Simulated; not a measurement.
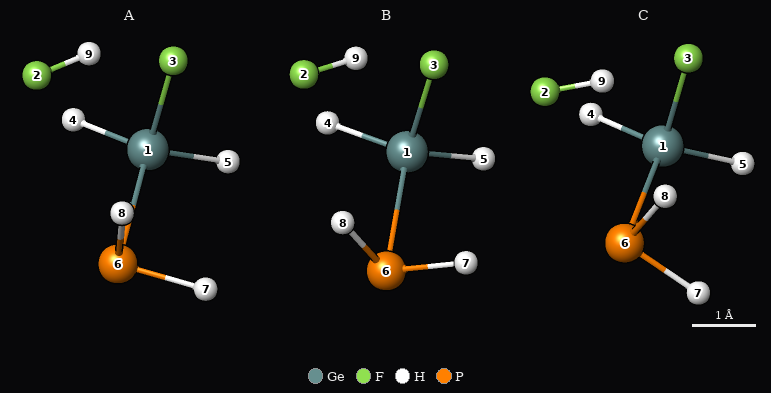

3 geometries from one relaxation of GePH5F2, in shuffled order. A ball-and-stick model, seen from a free direction.

The run was meant to prepare an end point of a later path (reaction) calculation, from a guessed geometry; whether the relaxed structure still is that end point isn't judged here.

These are results of RKS B3LYP/def2-SVP, not measurements. Set-up: no spin polarisation; force threshold 0.03 eV/Å; at most 50 steps.

Q: Order the frames from highest to lowest energy.

A: C, A, B. They are steps 0, 10, 16, at +0.334 eV, +0.091 eV relative to the last. The energy falls by 0.334 eV in 14 accepted moves (16 points after the start). The largest force component goes from 0.96 to 0.022 eV/Å. The line search rejected the trial steps at points 3, 5 of the run, counted from 0. The largest move after the best rigid fit is that of H8, 1.20 Å. Largest moves by element: H 1.20 Å, P 0.64 Å, F 0.56 Å, Ge 0.12 Å. Near-neighbour distances that change, for instance: Ge1–P6 2.288 → 2.322 Å, F2–H9 0.931 → 0.943 Å, P6–H7 1.437 → 1.429 Å. Bond angles that change, for instance: F3–Ge1–P6 100.7° → 109.5°, H5–Ge1–P6 117.7° → 113.2°, H7–P6–H8 91.8° → 94.3°. Among other motions, groups turn about Ge1–P6 by about 55°.

Time and hardware: the B3LYP/def2-SVP relaxation behind this (9 atoms in its input) took 38 s of wall time on 2 threads of Arm Neoverse V2, with a peak memory of 0.23 GiB. Command: `dft run input.yaml --threads 2 --pin off --max-ram 3072MiB --backend cpu --events-out ev --progress --plain --runs-dir out`. The host was shared, and the program was a development build.
